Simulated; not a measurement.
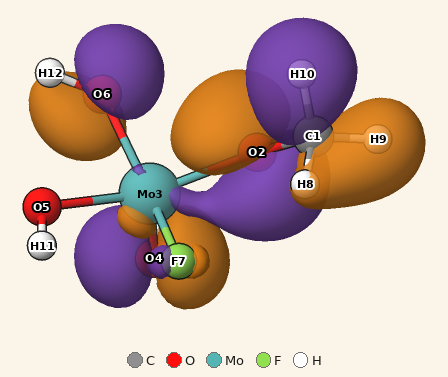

Figure. CH₅FMoO₄ (SMILES C[O][Mo](=[O])([OH])([OH])[F]). The HOMO at ±0.08 Å⁻³ᐟ² (orange and purple are the two phases), seen at an oblique angle.

Geometry: PBE0-D4/def2-TZVP; core potentials replace the inner electrons of Mo.

Level of theory: RKS PBE0-D4/def2-TZVPP.

```yaml
atoms:
  - { symbol: C, position_ang: [0.7336, -0.8974, 1.7821] }
  - { symbol: O, position_ang: [0.6832, 0.2264, 0.9515] }
  - { symbol: Mo, position_ang: [0.0849, 0.6315, -0.7389] }
  - { symbol: O, position_ang: [1.2745, 1.5743, -1.4056] }
  - { symbol: O, position_ang: [-1.1635, 0.1962, -2.1125] }
  - { symbol: O, position_ang: [-1.2501, 1.8204, -0.2026] }
  - { symbol: F, position_ang: [0.6012, -1.1579, -1.1289] }
  - { symbol: H, position_ang: [0.8997, -1.7893, 1.1683] }
  - { symbol: H, position_ang: [1.5583, -0.7779, 2.4872] }
  - { symbol: H, position_ang: [-0.2050, -1.0061, 2.3336] }
  - { symbol: H, position_ang: [-1.0015, -0.6537, -2.5327] }
  - { symbol: H, position_ang: [-2.1382, 1.7783, -0.5674] }
```

Question: Describe this orbital and give its energy.

Answer: It lies mainly on O2 (about 40 %), O4 (about 15 %), O6 (about 15 %), C1 (about 10 %) and H10 (about 5 %). Its energy is −9.08 eV.

Cost: the PBE0-D4/def2-TZVPP single point behind this (12 atoms in its input) took 5.5 s of wall time on 4 threads of virtual AMD Turin. The command was `dft run in.yaml --threads 4 --pin off --events-out ev --progress --plain --max-ram 11315MiB`. The host was shared, so the time is rough. The program was a development build.
